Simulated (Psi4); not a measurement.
## Run report: AlH, geometry relaxation (part 1 of 3)

- system: AlH, SMILES [AlH]
- method: PBE/def2-TZVPD, RKS (Psi4 1.11)

The geometry comes from this level: GFN2-xTB.

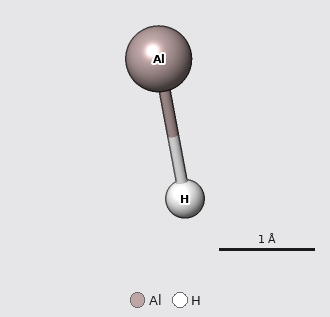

**Figure 1.** The structure as given in the input (ball-and-stick view, seen at an oblique angle). Sticks mark near contacts.

Input file (job.in)
```
memory 1600 MB

molecule {
  Al     0.00000000     0.00000000     0.00000000
  H      0.00000000     0.00000000     3.04901641
  units au
  symmetry c1
}

set {
  reference            rks
  puream               true
  scf_type             pk
  dft_radial_points    99
  dft_spherical_points 590
  g_convergence        gau_tight
  geom_maxiter         50
}

result, w = opt("pbe/def2-TZVPD", return_wfn=True)
```

Run as:
```bash
psi4 job.in job.out -n 1
```

Output
```
Psi4 1.11 release

gradient() will perform analytic gradient computation.

   => Loading Basis Set <=

    Name: DEF2-TZVPD
    Role: ORBITAL
    Keyword: BASIS

         ---------------------------------------------------------
                                   SCF
                              RKS Reference
                        1 Threads,   1525 MiB Core
         ---------------------------------------------------------

  ==> Geometry <==

    Molecular point group: c1
    Full point group: C_inf_v

    Geometry (in Bohr), charge = 0, multiplicity = 1:

       Center              X                  Y                   Z               Mass
    ------------   -----------------  -----------------  -----------------  -----------------
         AL           0.000000000000     0.000000000000    -0.109787243102    26.981538530000
         H            0.000000000000     0.000000000000     2.939229166898     1.007825032230

  Running in c1 symmetry.

  Rotational constants: A = ************  B =      6.66524  C =      6.66524 [cm^-1]
  Rotational constants: A = ************  B = 199818.90848  C = 199818.90848 [MHz]
  Nuclear repulsion =    4.263670066636342

  Charge       = 0
  Multiplicity = 1
  Electrons    = 14
  Nalpha       = 7
  Nbeta        = 7

  ==> Algorithm <==

  SCF Algorithm Type is PK.
  DIIS enabled.
  MOM disabled.
  Fractional occupation disabled.
  Guess Type is SAD.
  Energy threshold   = 1.00e-08
  Density threshold  = 1.00e-08
  Integral threshold = 1.00e-12

  ==> Primary Basis <==

  Basis Set: DEF2-TZVPD
    Blend: DEF2-TZVPD
    Number of shells: 20
    Number of basis functions: 52
    Number of Cartesian functions: 58
    Spherical Harmonics?: true
    Max angular momentum: 3

  ==> DFT Potential <==

   => LibXC <=

    Version 7.1.2

   => Composite Functional: PBE <=

    PBE GGA Exchange-Correlation Functional

    Deriv               =              1
    GGA                 =           TRUE
    Meta                =          FALSE

    Exchange Hybrid     =          FALSE
    MP2 Hybrid          =          FALSE

   => Exchange Functionals <=

    1.0000     XC_GGA_X_PBE

   => Correlation Functionals <=

    1.0000     XC_GGA_C_PBE

   => LibXC Density Thresholds  <==

    XC_GGA_C_PBE:  1.00E-12
    XC_GGA_X_PBE:  1.00E-15

   => Molecular Quadrature <=

    Radial Scheme          =       TREUTLER
    Pruning Scheme         =           NONE
    Nuclear Scheme         =       TREUTLER

    Blocking Scheme        =         OCTREE
    BS radius alpha        =              1
    Pruning alpha          =              1
    Radial Points          =             99
    Spherical Points       =            590
    Total Points           =         113061
    Total Blocks           =            929
    Max Points             =            256
    Max Functions          =             52
    Weights Tolerance      =       1.00E-15

  ==> Integral Setup <==

  Using in-core PK algorithm.
   Calculation information:
      Number of atoms:                   2
      Number of AO shells:              20
      Number of primitives:             36
      Number of atomic orbitals:        58
      Number of basis functions:        52

      Integral cutoff                 1.00e-12
      Number of threads:                 1

  Performing in-core PK
  Using 1900262 doubles for integral storage.
  We computed 22155 shell quartets total.
  Whereas there are 22155 unique shell quartets.

  ==> DiskJK: Disk-Based J/K Matrices <==

    J tasked:                  Yes
    K tasked:                   No
    wK tasked:                  No
    Memory [MiB]:              985
    Schwarz Cutoff:          1E-12

  Cached 100.0% of DFT collocation blocks in 0.156 [GiB].

  Minimum eigenvalue in the overlap matrix is 4.6139443121E-03.
  Reciprocal condition number of the overlap matrix is 1.0856349378E-03.
    Using symmetric orthogonalization.

  ==> Pre-Iterations <==

  SCF Guess: Superposition of Atomic Densities via on-the-fly atomic UHF (no occupation information).

   -------------------------
    Irrep   Nso     Nmo
   -------------------------
     A         52      52
   -------------------------
    Total      52      52
   -------------------------

  ==> Iterations <==

                        Total Energy        Delta E     RMS |[F,P]|

   @RKS iter SAD:  -242.52053161314558   -2.42521e+02   0.00000e+00
   @RKS iter   1:  -242.79865083994576   -2.78119e-01   5.33208e-03 DIIS/ADIIS
   @RKS iter   2:  -242.81764730349292   -1.89965e-02   3.75603e-03 DIIS/ADIIS
   @RKS iter   3:  -242.83674106544703   -1.90938e-02   2.98325e-04 DIIS/ADIIS
   @RKS iter   4:  -242.83702562707620   -2.84562e-04   1.32757e-04 DIIS/ADIIS
   @RKS iter   5:  -242.83706754835447   -4.19213e-05   1.15951e-05 DIIS
   @RKS iter   6:  -242.83706790766155   -3.59307e-07   6.66342e-07 DIIS
   @RKS iter   7:  -242.83706790931635   -1.65480e-09   1.79963e-07 DIIS
   @RKS iter   8:  -242.83706790940312   -8.67715e-11   2.18209e-08 DIIS
   @RKS iter   9:  -242.83706790940448   -1.36424e-12   1.57020e-09 DIIS
  Energy and wave function converged.

  ==> Post-Iterations <==

   Electrons on quadrature grid:
      Ntotal   =   13.9999999932 ; deviation = -6.765e-09

    Orbital Energies [Eh]
    ---------------------

    Doubly Occupied:

       1A    -55.385064     2A     -3.940243     3A     -2.545797
       4A     -2.545797     5A     -2.535944     6A     -0.330557
       7A     -0.179170

    Virtual:

       8A     -0.092869     9A     -0.092869    10A      0.007797
      11A      0.026335    12A      0.054152    13A      0.054152
      14A      0.056915    15A      0.056915    16A      0.088146
      17A      0.137753    18A      0.179001    19A      0.179001
      20A      0.202636    21A      0.202636    22A      0.221500
      23A      0.221500    24A      0.239831    25A      0.273780
      26A      0.273780    27A      0.278588    28A      0.437991
      29A      0.496426    30A      0.704675    31A      0.704675
      32A      0.704948    33A      0.704948    34A      0.737173
      35A      0.737173    36A      0.759700    37A      0.759700
      38A      0.788628    39A      0.814608    40A      0.814608
      41A      0.933543    42A      1.708100    43A      1.708100
      44A      1.829989    45A      1.829989    46A      1.957128
      47A      2.220627    48A      2.720795    49A      6.605146
      50A      8.963837    51A      8.963837    52A      9.181755

    Final Occupation by Irrep:
              A
    DOCC [     7 ]
    NA   [     7 ]
    NB   [     7 ]

  @RKS Final Energy:  -242.83706790940448

   => Energetics <=

    Nuclear Repulsion Energy =              4.2636700666363421
    One-Electron Energy =                -345.9286023656691214
    Two-Electron Energy =                 117.6315811411335659
    DFT Exchange-Correlation Energy =     -18.8037167515052381
    Empirical Dispersion Energy =           0.0000000000000000
    VV10 Nonlocal Energy =                  0.0000000000000000
    Total Energy =                       -242.8370679094044817

Computation Completed

Properties will be evaluated at   0.000000,   0.000000,   0.000000 [a0]

Properties computed using the SCF density matrix

 Multipole Moments:

 ------------------------------------------------------------------------------------
     Multipole            Electronic (a.u.)      Nuclear  (a.u.)        Total (a.u.)
 ------------------------------------------------------------------------------------

 L = 1.  Multiply by 2.5417464519 to convert [e a0] to [Debye]
 Dipole X            :          0.0000000            0.0000000            0.0000000
 Dipole Y            :          0.0000000            0.0000000            0.0000000
 Dipole Z            :         -1.4981592            1.5119950            0.0138358
 Magnitude           :                                                    0.0138358

 ------------------------------------------------------------------------------------

	total time  =          2 seconds =       0.03 minutes

         ------------------------------------------------------------
                                   SCF GRAD
         ------------------------------------------------------------

  ==> Geometry <==

    Molecular point group: c1
    Full point group: C_inf_v

    Geometry (in Bohr), charge = 0, multiplicity = 1:

       Center              X                  Y                   Z               Mass
    ------------   -----------------  -----------------  -----------------  -----------------
         AL           0.000000000000     0.000000000000    -0.109787243102    26.981538530000
         H            0.000000000000     0.000000000000     2.939229166898     1.007825032230

  Nuclear repulsion =    4.263670066636342

  ==> Basis Set <==

  Basis Set: DEF2-TZVPD
    Blend: DEF2-TZVPD
    Number of shells: 20
    Number of basis functions: 52
    Number of Cartesian functions: 58
    Spherical Harmonics?: true
    Max angular momentum: 3

  ==> DirectJKGrad: Integral-Direct SCF Gradients <==

    Gradient:                    1
    J tasked:                  Yes
    K tasked:                   No
    wK tasked:                  No
    Integrals threads:           1
    Schwarz Cutoff:          1E-12

   => Molecular Quadrature <=

    Radial Scheme          =       TREUTLER
    Pruning Scheme         =           NONE
    Nuclear Scheme         =       TREUTLER

    Blocking Scheme        =         OCTREE
    BS radius alpha        =              1
    Pruning alpha          =              1
    Radial Points          =             99
    Spherical Points       =            590
    Total Points           =         113061
    Total Blocks           =            929
    Max Points             =            256
    Max Functions          =             52
    Weights Tolerance      =       1.00E-15

  -Total Gradient:
     Atom            X                  Y                   Z
    ------   -----------------  -----------------  -----------------
       1        0.000000000097     0.000000000118     0.013353096400
       2       -0.000000000097    -0.000000000117    -0.013353087256

	total time  =          1 seconds =       0.02 minutes

    			-----------------------------------------

    			 OPTKING 3.0: for geometry optimizations

    			        with contributions from

    			-----------------------------------------

	                            ===> Fragment 1 <==

	 Z (Atomic Numbers)          Masses                          Geom
	      13.000000            26.981539          0.00000000  0.00000000 -0.10978724
	       1.000000             1.007825          0.00000000  0.00000000  2.93922917

	 - Coordinate -           - BOHR/RAD -       - ANG/DEG -
	 R(1,2)           =         3.049016           1.613470

	        --- Internal Coordinate Step in ANG or DEG, aJ/ANG or AJ/DEG ---
	-------------------------------------------------------------------------------
	           Coordinate      Previous         Force          Change          New
	           ----------      --------        ------          ------        ------
	               R(1,2)       1.61347        0.11001        0.05496       1.66843
	-------------------------------------------------------------------------------

	                                 ==> Convergence Check <==

	Measures of convergence in internal coordinates in au.

	Criteria marked as inactive (o), active & met (*), and active & unmet ( ).

	----------------------------------------------------------------------------------------------~
	   Step    Total Energy     Delta E     Max Force     RMS Force      Max Disp      RMS Disp   ~
	----------------------------------------------------------------------------------------------~
	  Convergence Criteria              o    1.50e-05 *    1.00e-05 *    6.00e-05 *    4.00e-05 *~
	----------------------------------------------------------------------------------------------~
	     1    -242.83706791   -2.43e+02 o    1.34e-02      1.34e-02      1.04e-01      1.04e-01    ~
	----------------------------------------------------------------------------------------------

Next Geometry in Ang
	Fragment 1 (Ang)

	   Al   0.0000000000   0.0000000000  -0.0855790416
	    H   0.0000000000   0.0000000000   1.5828552266

    Structure for next step:
    Molecular point group: c1
    Full point group: C_inf_v

    Geometry (in Bohr), charge = 0, multiplicity = 1:

    AL           0.000000000000     0.000000000000    -0.113527241721
    H            0.000000000000     0.000000000000     3.039356583487

gradient() will perform analytic gradient computation.

  ==> Geometry <==

    Molecular point group: c1
    Full point group: C_inf_v

    Geometry (in Bohr), charge = 0, multiplicity = 1:

       Center              X                  Y                   Z               Mass
    ------------   -----------------  -----------------  -----------------  -----------------
         AL           0.000000000000     0.000000000000    -0.113527241721    26.981538530000
         H            0.000000000000     0.000000000000     3.039356583487     1.007825032230

  Running in c1 symmetry.

  Rotational constants: A = ************  B =      6.23332  C =      6.23332 [cm^-1]
  Rotational constants: A = ************  B = 186870.25094  C = 186870.25094 [MHz]
  Nuclear repulsion =    4.123209328571549

  Charge       = 0
  Multiplicity = 1
  Electrons    = 14
  Nalpha       = 7
  Nbeta        = 7

  ==> Algorithm <==

  SCF Algorithm Type is PK.
  DIIS enabled.
  MOM disabled.
  Fractional occupation disabled.
  Guess Type is READ.
  Energy threshold   = 1.00e-08
  Density threshold  = 1.00e-08
  Integral threshold = 1.00e-12

   => Molecular Quadrature <=

    Radial Scheme          =       TREUTLER
    Pruning Scheme         =           NONE
    Nuclear Scheme         =       TREUTLER

    Blocking Scheme        =         OCTREE
    BS radius alpha        =              1
    Pruning alpha          =              1
    Radial Points          =             99
    Spherical Points       =            590
    Total Points           =         113070
    Total Blocks           =            928
    Max Points             =            256
    Max Functions          =             52
    Weights Tolerance      =       1.00E-15

   => Loading Basis Set <=

    Name: DEF2-TZVPD
    Role: ORBITAL
    Keyword: BASIS

  Reading orbitals from file scr/job.default.3361118.180.npy, no projection.

  ==> DiskJK: Disk-Based J/K Matrices <==

    J tasked:                  Yes
    K tasked:                   No
    wK tasked:                  No
    Memory [MiB]:              985
    Schwarz Cutoff:          1E-12

  Cached 100.0% of DFT collocation blocks in 0.155 [GiB].

  Minimum eigenvalue in the overlap matrix is 4.7590663979E-03.
  Reciprocal condition number of the overlap matrix is 1.1285354468E-03.
    Using symmetric orthogonalization.

  ==> Pre-Iterations <==

  SCF Guess: Orbitals guess was supplied from a previous computation.
```

Time and hardware: the Psi4 run behind this (2 atoms in its input) needed 13 s (wall time) on one thread of Intel Xeon Platinum 8488C (Sapphire Rapids). The host was shared with other jobs, which can slow a run.
